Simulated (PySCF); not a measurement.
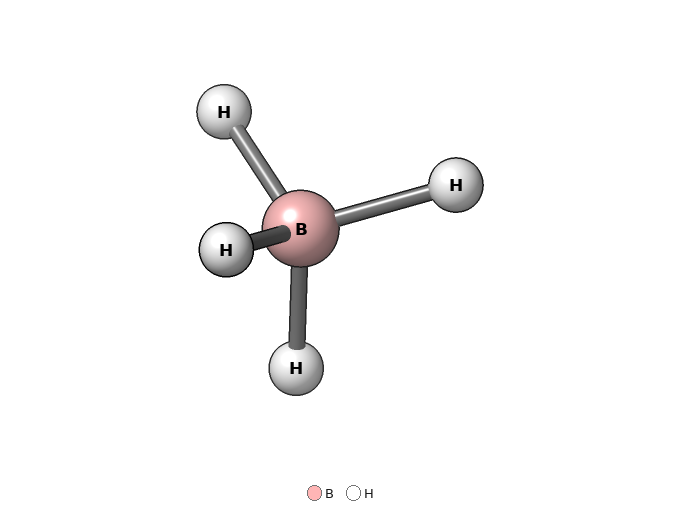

Charge −1, singlet. Computed geometry: GFN2-xTB optimisation. No frequency run is at hand to confirm it as a minimum. Properties computed with B3LYP/def2-SVPD, gas phase (PySCF 2.14.0).

Give the HOMO energy (Kohn–Sham orbital) at this level.

−1.66 eV.

Estimate the mean static polarisability.

35.9 bohr³.

The geometry is semi-empirical. Around B such bond lengths and angles can be off by a tenth of an ångström or more and by several degrees, and values that hang on the shape move with them.

Cost: the TDDFT B3LYP/def2-SVPD run behind this (5 atoms in its input) took 0.8 s of wall time on one thread (processor not recorded).
